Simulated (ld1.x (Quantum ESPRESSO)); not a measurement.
# Pseudopotential generation for ytterbium: PAW, LDA (PZ)

Do these settings give a usable potential? It is generated, then checked for transferability, scattering, ghosts and hardness.

Method: ld1.x (Quantum ESPRESSO) 7.5, LDA (PZ), scalar-relativistic.

### Step 1. Settings

Typed settings, in words:

* element: ytterbium (Yb, Z = 70)
* type: PAW
* frozen core: [Kr]
* valence charge: 34
* reference configuration: 4d10 4f14 5s2 5p6 5d1 6s1 6p0
* partial waves: 5s (bound): rcut 1.65, rcutus 2.15 bohr; 6s (bound): rcut 1.65, rcutus 2.15 bohr; 5p (bound): rcut 2.15, rcutus 2.55 bohr; 6p (bound, empty): rcut 2.15, rcutus 2.55 bohr; 4d (bound): rcut 0.75, rcutus 0.80 bohr; 5d (bound): rcut 0.75, rcutus 0.80 bohr; 4f (bound): rcut 0.70, rcutus 0.75 bohr; 4f channel at 1.35 Ry: rcut 0.70, rcutus 0.75 bohr
* local potential: all-electron potential smoothed inside 0.65 bohr (lloc = -1)
* core correction: not asked for
* augmentation charge: BESSEL, radius 0.75 bohr

An earlier all-electron run gives the scale for the radii.

All-electron outer shells of the reference configuration (LDA (PZ), scalar-relativistic, ld1.x):

| shell | level (eV) | outermost node (bohr) | outermost maximum (bohr) |
| --- | --- | --- | --- |
| 4s | -458.76 | 0.26 | 0.46 |
| 4p | -337.31 | 0.26 | 0.48 |
| 4d | -177.47 | 0.24 | 0.49 |
| 5s | -54.70 | 0.58 | 1.07 |
| 5p | -27.23 | 0.62 | 1.24 |
| 6s | -4.12 | 1.47 | 3.24 |
| 4f | -2.92 | – | 0.49 |
| 6p | -1.31 | 1.82 | 4.78 |
| 5d | -0.82 | 0.70 | 2.20 |

### Step 2. The generation run

Input file Yb.in:

```
 &input
   title='Yb', zed=70., rel=1, dft='PZ', iswitch=3,
   config='[Xe] 4f14 5d1 6s1 6p0',
   nld=4, rlderiv=2.75, eminld=-15.0, emaxld=5.0, deld=0.04
 /
 &inputp
   pseudotype=3, lpaw=.true., tm=.true., lloc=-1, rcloc=0.65,
   nlcc=.false.,
   which_augfun='BESSEL', rmatch_augfun=0.75,
   file_pseudopw='Yb.UPF', file_wfcaegen='ae.wfc', file_wfcncgen='nc.wfc', file_beta='beta', file_chi='chi', file_wfcusgen='us.wfc'
 /
8
5S  1  0   2.00   0.00  1.65  2.15  0.0
6S  2  0   1.00   0.00  1.65  2.15  0.0
5P  2  1   6.00   0.00  2.15  2.55  0.0
6P  3  1   0.00   0.00  2.15  2.55  0.0
4D  3  2  10.00   0.00  0.75  0.80  0.0
5D  4  2   1.00   0.00  0.75  0.80  0.0
4F  4  3  14.00   0.00  0.70  0.75  0.0
4F  4  3   0.00   1.35  0.70  0.75  0.0
 &test
   configts(1)='4d10 4f14 5s2 5p6 5d1 6s1 6p0'
 /
```

The run is started by

```console
$ ld1.x < Yb.in > Yb.out
```

Output in Yb.out (without the banner and most projector matrices):

```text
     Program LD1 v.7.5
     --------------------------- All-electron run ----------------------------

     Yb
     scalar relativistic calculation

     atomic number is 70.00
     dft =PZ   lsd =0 sic =0 latt =0  beta=0.20 tr2=1.0E-14
     Exchange-correlation= PZ
                           (   1   1   0   0   0   0   0)
     mesh =1269 r(mesh) =  99.63413 a.u. xmin = -7.00 dx = 0.01250
     1 Ry =  13.60569312 eV, c = 137.03599908

     n l     nl                  e(Ry)          e(Ha)          e(eV)
     1 0     1S 1( 2.00)     -4497.5068     -2248.7534    -61191.6979
     2 0     2S 1( 2.00)      -762.0542      -381.0271    -10368.2760
     2 1     2P 1( 6.00)      -671.8714      -335.9357     -9141.2765
     3 0     3S 1( 2.00)      -171.7098       -85.8549     -2336.2308
     3 1     3P 1( 6.00)      -144.5292       -72.2646     -1966.4196
     4 0     4S 1( 2.00)       -33.7183       -16.8591      -458.7604
     4 1     4P 1( 6.00)       -24.7918       -12.3959      -337.3099
     3 2     3D 1(10.00)      -111.3816       -55.6908     -1515.4232
     5 0     5S 1( 2.00)        -4.0204        -2.0102       -54.6997
     5 1     5P 1( 6.00)        -2.0013        -1.0006       -27.2286
     4 2     4D 1(10.00)       -13.0441        -6.5221      -177.4744
     4 3     4F 1(14.00)        -0.2143        -0.1071        -2.9156
     5 2     5D 1( 1.00)        -0.0603        -0.0301        -0.8201
     6 0     6S 1( 1.00)        -0.3026        -0.1513        -4.1170
     6 1     6P 1( 0.00)        -0.0962        -0.0481        -1.3086

     final scf error:  8.9E-15 reached in  39 iterations

     Etot =  -28102.114901 Ry,  -14051.057450 Ha, -382348.751445 eV

     Ekin =   30621.395122 Ry,   15310.697561 Ha,  416625.305025 eV
     Encl =  -69198.454111 Ry,  -34599.227056 Ha, -941492.931225 eV
     Eh   =   11043.275954 Ry,    5521.637977 Ha,  150251.423697 eV
     Exc  =    -568.331865 Ry,    -284.165932 Ha,   -7732.548942 eV

     normalization and overlap integrals

     s(1S/1S) =  1.000000  <r> =   0.0197  <r2> =    0.0005  r(max) =   0.0125
     s(2S/2S) =  1.000000  <r> =   0.0834  <r2> =    0.0082  r(max) =   0.0708
     s(2P/2P) =  1.000000  <r> =   0.0742  <r2> =    0.0067  r(max) =   0.0572
     s(3S/3S) =  1.000000  <r> =   0.2169  <r2> =    0.0538  r(max) =   0.1997
     s(3P/3P) =  1.000000  <r> =   0.2164  <r2> =    0.0543  r(max) =   0.1972
     s(4S/4S) =  1.000000  <r> =   0.4881  <r2> =    0.2691  r(max) =   0.4557
     s(4P/4P) =  1.000000  <r> =   0.5185  <r2> =    0.3061  r(max) =   0.4790
     s(3D/3D) =  1.000000  <r> =   0.1962  <r2> =    0.0451  r(max) =   0.1595
     s(5S/5S) =  1.000000  <r> =   1.2084  <r2> =    1.6486  r(max) =   1.0661
     s(5P/5P) =  1.000000  <r> =   1.4559  <r2> =    2.4272  r(max) =   1.2386
     s(4D/4D) =  1.000000  <r> =   0.5602  <r2> =    0.3647  r(max) =   0.4912
     s(4F/4F) =  1.000001  <r> =   0.7934  <r2> =    0.8968  r(max) =   0.4851
     s(5D/5D) =  1.000000  <r> =   4.0713  <r2> =   22.4283  r(max) =   2.2012
     s(6S/6S) =  1.000000  <r> =   3.9256  <r2> =   17.6774  r(max) =   3.2430
     s(6P/6P) =  1.000000  <r> =   5.9567  <r2> =   41.3126  r(max) =   4.7779

     ------------------------ End of All-electron run ------------------------

     --------------------- Generating PAW atomic setup --------------------

      Generating local potential from pseudized AE potential:
      Matching radius rcloc =   0.6500

      Local pseudo, rcloc= 0.655 Estimated cut-off energy=    57.68 Ry

      Computing core charge for PAW:

       r > 0.31 : true rho core
       r < 0.31 : rho core = a sin(br)/r    a= 198.63  b=   8.14

      Integrated core pseudo-charge :  16.98
      Wfc-us  5S rcutus= 2.174  Estimated cut-off energy=    11.93 Ry
      Wfc-us  6S rcutus= 2.174  Estimated cut-off energy=    24.33 Ry
      Wfc-us  5P rcutus= 2.526  Estimated cut-off energy=    13.50 Ry
      Wfc-us  6P rcutus= 2.526  Estimated cut-off energy=    25.31 Ry
      Wfc-us  4D rcutus= 0.800  Estimated cut-off energy=   187.35 Ry
      Wfc-us  5D rcutus= 0.800  Estimated cut-off energy=   312.89 Ry
      Wfc-us  4F rcutus= 0.742  Estimated cut-off energy=   282.87 Ry
      Wfc-us  4F rcutus= 0.742  Estimated cut-off energy=   289.81 Ry

     Required augmentation: BESSEL   radius:    0.750000
     Suggested rho cutoff for augmentation: 273.92 Ry

     Estimated PAW energy =-1757.366672 Ryd

     The PAW screened D coefficients
    18.17320    14.13005     0.00000     0.00000     0.00000     0.00000
     0.00000     0.00000
    14.13005    10.09515     0.00000     0.00000     0.00000     0.00000
     0.00000     0.00000
     0.00000     0.00000     0.83225     1.73641     0.00000     0.00000
     0.00000     0.00000
     0.00000     0.00000     1.73641     1.31632     0.00000     0.00000
     0.00000     0.00000
     0.00000     0.00000     0.00000     0.00000    -1.70080     0.60693
     0.00000     0.00000
     0.00000     0.00000     0.00000     0.00000     0.60693     0.07232
     0.00000     0.00000
     0.00000     0.00000     0.00000     0.00000     0.00000     0.00000
    -3.57479    -2.31363
     0.00000     0.00000     0.00000     0.00000     0.00000     0.00000
    -2.31363    -1.48776

     The PAW descreened D coefficients (US)
    -0.90023   -22.04596     0.00000     0.00000     0.00000     0.00000
     0.00000     0.00000
   -22.04596   -15.85618     0.00000     0.00000     0.00000     0.00000
     0.00000     0.00000
     0.00000     0.00000    39.10305   -13.38277     0.00000     0.00000
     0.00000     0.00000
     0.00000     0.00000   -13.38277   -12.87902     0.00000     0.00000
     0.00000     0.00000
     0.00000     0.00000     0.00000     0.00000    15.78083     0.20254
     0.00000     0.00000
     0.00000     0.00000     0.00000     0.00000     0.20254    -0.40510
     0.00000     0.00000
     0.00000     0.00000     0.00000     0.00000     0.00000     0.00000
    14.85887    10.30721
     0.00000     0.00000     0.00000     0.00000     0.00000     0.00000
    10.30721     7.21100

     ------------------- End of pseudopotential generation -------------------

     [... the all-electron block is printed once more ...]


     Computing logarithmic derivative in   2.73950
     Computing logarithmic derivative in   2.73950
     Computing the partial wave expansion
     R is outside the sphere for l=    0 j= 0.00
     R is outside the sphere for l=    0 j= 0.00
     R is outside the sphere for l=    1 j= 0.00
     R is outside the sphere for l=    1 j= 0.00
     R is outside the sphere for l=    2 j= 0.00
     R is outside the sphere for l=    2 j= 0.00
     R is outside the sphere for l=    3 j= 0.00
     R is outside the sphere for l=    3 j= 0.00

     ---------------------- Testing the pseudopotential ----------------------

     Yb
     scalar relativistic calculation

     atomic number is 70.00   valence charge is 34.00
     dft = SLA  PZ   NOGX NOGC   lsd =0 sic =0 latt =0  beta=0.20 tr2=1.0E-14
     mesh =1269 r(mesh) =  99.63413 xmin = -7.00 dx = 0.01250

     n l     nl             e AE (Ry)        e PS (Ry)    De AE-PS (Ry)
     3 2     4D   1(10.00)      -13.04413      -13.04478        0.00065
     4 3     4F   1(14.00)       -0.21430       -0.21466        0.00037
     1 0     5S   1( 2.00)       -4.02035       -4.02078        0.00043
     2 1     5P   1( 6.00)       -2.00126       -2.00166        0.00040
     4 2     5D   1( 1.00)       -0.06028       -0.06037        0.00010
     2 0     6S   1( 1.00)       -0.30259       -0.30270        0.00010
     3 1     6P   1( 0.00)       -0.09618       -0.09625        0.00007

     eps = 9.3E-15  iter = 28

     Etot =  -28102.114901 Ry,  -14051.057450 Ha, -382348.751445 eV
     Etotps = -1757.364929 Ry,    -878.682464 Ha,  -23910.167928 eV

     Ekin =    1792.051875 Ry,     896.025937 Ha,   24382.107871 eV
     Encl =   -4152.159978 Ry,   -2076.079989 Ha,  -56493.014455 eV
     Ehrt =    1171.074320 Ry,     585.537160 Ha,   15933.277819 eV
     Ecxc =    -568.331146 Ry,    -284.165573 Ha,   -7732.539162 eV

     ---------------------- End of pseudopotential test ----------------------
```

Run time: 1.6 s. Hardware: 1 thread, shared host. (Generation and the later configuration tests together.)

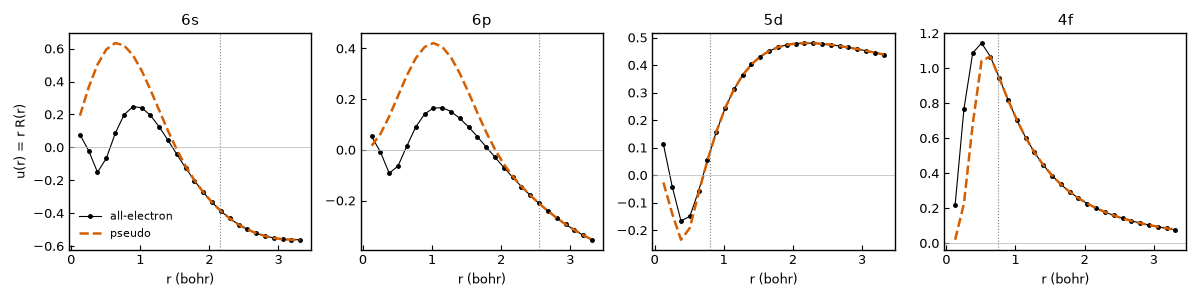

Bound waves of the atom and their pseudo partners (6s, 6p, 5d, 4f), with the matching radii dotted. The curves join 26 sampled radii, too few to resolve the innermost nodes.

### Step 3. Transferability test

Input file Yb.test.in:

```
 &input
   title='Yb', zed=70., rel=1, dft='PZ', iswitch=2,
   config='[Xe] 4f14 5d1 6s1 6p0'
 /
 &test
   file_pseudo='Yb.UPF', nconf=10,
   configts(1)='4d10 4f14 5s2 5p6 5d1 6s1 6p0',
   configts(2)='4d10 4f14 5s2 5p6 5d0 6s2 6p0',
   configts(3)='4d10 4f14 5s2 5p6 5d0 6s1 6p0',
   configts(4)='4d10 4f14 5s2 5p6 5d0 6s0 6p0',
   configts(5)='4d10 4f13 5s2 5p6 5d0 6s2 6p0',
   configts(6)='4d10 4f14 5s2 5p6 5d0 6s1 6p1',
   configts(7)='4d10 4f14 5s2 5p6 5d0.5 6s1.5 6p0',
   configts(8)='4d10 4f13 5s2 5p6 5d1 6s1 6p0',
   configts(9)='4d10 4f14 5s2 5p6 5d1 6s1 6p0', lsdts(9)=1,
   configts(10)='4d10 4f14 5s2 5p6 5d0 6s1 6p0', lsdts(10)=1
 /
```

The run is started by

```console
$ ld1.x < Yb.test.in > Yb.test.out
```

Yb.test.out, the pseudopotential blocks:

```text
     ---------------------- Testing the pseudopotential ----------------------

     Yb
     scalar relativistic calculation

     atomic number is 70.00   valence charge is 34.00
     dft =SLA  PZ   NOGX NOGC   lsd =0 sic =0 latt =0  beta=0.20 tr2=1.0E-14
     mesh =1269 r(mesh) =  99.63413 xmin = -7.00 dx = 0.01250

     n l     nl             e AE (Ry)        e PS (Ry)    De AE-PS (Ry)
     3 2     4D   1(10.00)      -13.04413      -13.04478        0.00065
     4 3     4F   1(14.00)       -0.21430       -0.21466        0.00037
     1 0     5S   1( 2.00)       -4.02035       -4.02078        0.00043
     2 1     5P   1( 6.00)       -2.00126       -2.00166        0.00040
     4 2     5D   1( 1.00)       -0.06028       -0.06037        0.00010
     2 0     6S   1( 1.00)       -0.30259       -0.30270        0.00010
     3 1     6P   1( 0.00)       -0.09618       -0.09625        0.00007

     eps = 7.6E-15  iter = 27

     Etot =  -28102.114901 Ry,  -14051.057450 Ha, -382348.751444 eV
     Etotps = -1757.364929 Ry,    -878.682464 Ha,  -23910.167927 eV

     Ekin =    1792.051873 Ry,     896.025936 Ha,   24382.107844 eV
     Encl =   -4152.159976 Ry,   -2076.079988 Ha,  -56493.014427 eV
     Ehrt =    1171.074320 Ry,     585.537160 Ha,   15933.277818 eV
     Ecxc =    -568.331146 Ry,    -284.165573 Ha,   -7732.539162 eV

     ---------------------- End of pseudopotential test ----------------------
```

9 tests gave no usable energy difference (4d10 4f14 5s2 5p6 5d0 6s2 6p0; 4d10 4f14 5s2 5p6 5d0 6s1 6p0; 4d10 4f14 5s2 5p6 5d0 6s0 6p0; 4d10 4f13 5s2 5p6 5d0 6s2 6p0; others); the test run stopped with "negative rho".

### Step 4. Scattering by logarithmic derivatives

Taken from the files of the generation run. The phase is arctan(r·u′/u) with u = r·R, unwrapped, with energies in Ry. A pole is an energy at which the radial function vanishes at the test radius. The pseudo phase is shifted by a multiple of π to meet the all-electron one at the reference energy. Levels narrower than the energy grid can be missing from the poles. Left out: s, p, d, where the overlap operator is not positive , so their phases aren't trusted. The last column is the largest difference on the grid between −1 and +1 Ry.

| channel | radius (bohr) | reference (Ry) | poles AE | poles PS | window around the reference with phases within 0.05 rad (Ry) | largest difference near zero (rad) |
| --- | --- | --- | --- | --- | --- | --- |
| f | 2.74 | -0.21 | -0.18, 4.14 | -0.18, 4.13 | the whole range | 0.000 |

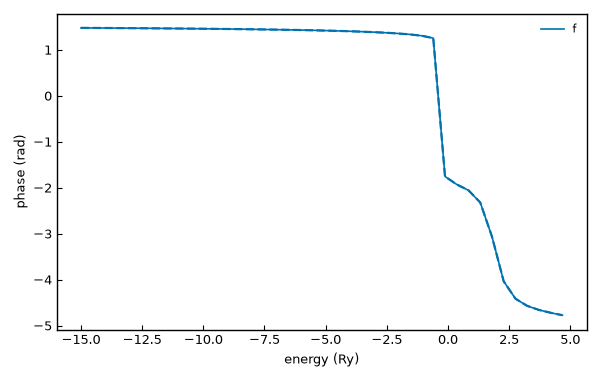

Phases by channel: all-electron solid, pseudo dashed.

### Step 5. Cutoff and ghost test in a Bessel basis

A separate test, outside the generator: the pseudo-atom's Hamiltonian at the reference potential is diagonalised in spherical Bessel functions j_l(qr) that vanish at 20 bohr, with q² up to the cutoff.

No cutoffs are read. The overlap operator is not positive in s, p, d (lowest eigenvalue -1.429), so the test is not defined there. The ghost test is not conclusive.

### Step 6. Results

| quantity | value |
| --- | --- |
| cutoffs | not determined |
| bound ghosts | not determined |
| configuration tests | no usable energy difference |
| largest phase difference near zero energy, channels read | 0.000 rad |
| lowest eigenvalue of the overlap (Bessel basis) | -1.429 (p) |

The overlap operator is not positive definite in s, p, d, so a plane-wave run would break down once the basis is large enough. The test run broke off, so later configurations gave nothing; no test gave an energy difference. No cutoffs are read. Ghosts could not be judged. Near zero energy the phases of the channels with partial waves that could be evaluated agree within 0.001 rad. These are tests on the free atom; a crystal test is still owed.
